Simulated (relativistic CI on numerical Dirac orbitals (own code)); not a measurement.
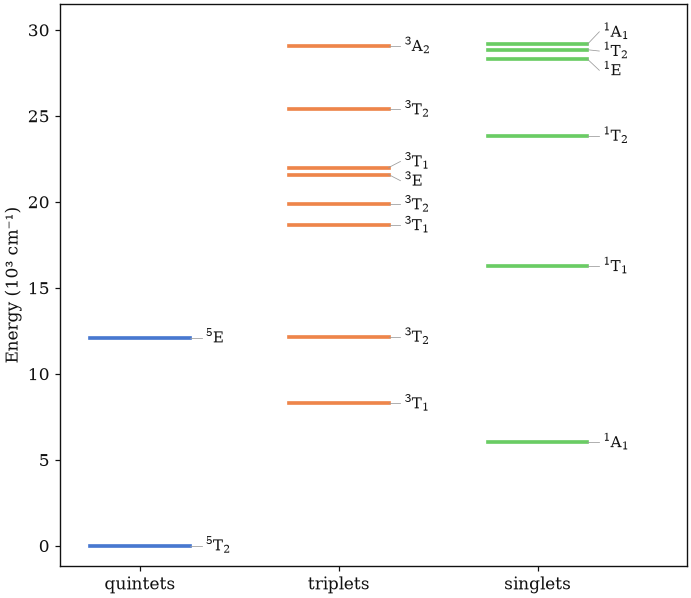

Terms of d⁴ with B = 790 and C = 3,640 cm⁻¹ in a field of Td symmetry with 10Dq = −12,100 cm⁻¹. Parametric ligand-field model of a d shell (Racah B and C, crystal field, no spin-orbit coupling), computed by exact diagonalisation.

What absorption bands follow from this ladder?

The ground term is ⁵T₂, high spin, with 2.0 electrons in the e pair. Lowest spin-allowed bands: ⁵E at 12,100 cm⁻¹. Lowest spin-forbidden terms: ¹A₁ at 6,010 cm⁻¹ and ³T₁ at 8,270 cm⁻¹.
